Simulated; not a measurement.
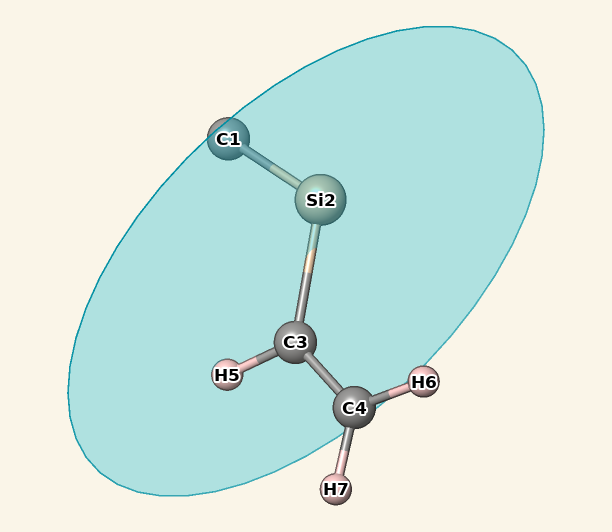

A disc through the centre of mass is drawn in. Atoms fade into the background with distance from the viewer. The species has charge −1 and is a spin singlet. Computed geometry: PBE0-D4/def2-TZVPD optimisation. No frequency run is at hand to confirm it as a minimum.

Is the plane of the disc a mirror plane of the structure?

Answer. No. The point group is Cs, with 1 mirror plane, and this plane isn't one of its mirror planes.

Time and hardware: the PBE0-D4/def2-TZVPD run behind this (7 atoms in its input) needed 18 s of wall time on 2 threads of Intel Xeon 6975P-C. The host was shared with other jobs. The program was a development build.
